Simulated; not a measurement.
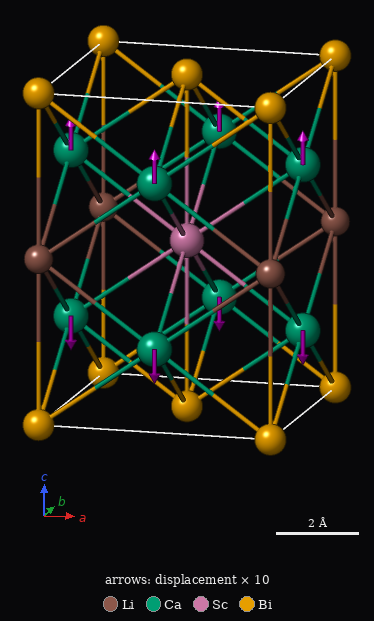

This is a relaxation of solid LiCa₄ScBi₂ (a generated structure, set up in P4/mmm) (coarse preliminary run). The starting structure is drawn; purple arrows show the displacements (the part carried along by the change of the cell is left out), 10 times their true length.

Style: ball-and-stick. Shown: the cell of the calculation, slightly off an axis.

All numbers below come from DFT PBE, scalar-relativistic, plane waves, PAW. Settings: plane-wave cutoff 420 eV; k-point mesh 4 × 4 × 2; occupations gaussian; smearing width 0.1 eV; no spin polarisation; cell and atoms relaxed; force threshold 0.04 eV/Å; at most 70 steps.

Q: Describe the change and its energy.

A: The largest moves relative to the cell, 0.088 Å, are those of Ca atoms. Li and Sc and Bi stay in place. The drawn cell changes as follows: a = b 5.907 → 6.003 Å (+1.6 %), c 8.354 → 6.845 Å (−18.1 %); the volume changes by −15.4 %. Some distances before and after: Ca–Ca 4.177 → 3.247 Å, Bi–Li 4.177 → 3.422 Å, Bi–Sc 4.177 → 3.422 Å, Ca–Ca 4.177 → 3.597 Å. New near contacts form, among them: Ca–Ca (4.18 → 3.25 Å). The space group stays P4/mmm (No. 123). The energy falls by 122 meV per atom in 5 accepted moves (6 points after the start). The largest force component goes from 0.43 to 0.04 eV/Å. The pressure goes from −3.27 to 0.13 GPa. The SCF was repeated once at an unchanged geometry on a basis and grid sized afresh for the cell, which shifted the energy by 0.3 meV per atom at most.

Limits of the set-up: the k-point mesh may be coarse for a cell with partly filled bands.

Timing: the PBE cell relaxation behind this (8 atoms in its input) needed 1.9 min (wall time) on one thread of Intel Xeon at 2.7 GHz, with a peak memory of 0.6 GiB. Launch command: `dft run input.yaml --threads 1 --pin off --max-ram 2560MiB --backend cpu --events-out ev --progress --plain --runs-dir out`. The host was shared, so the time is rough. The program was a development build.
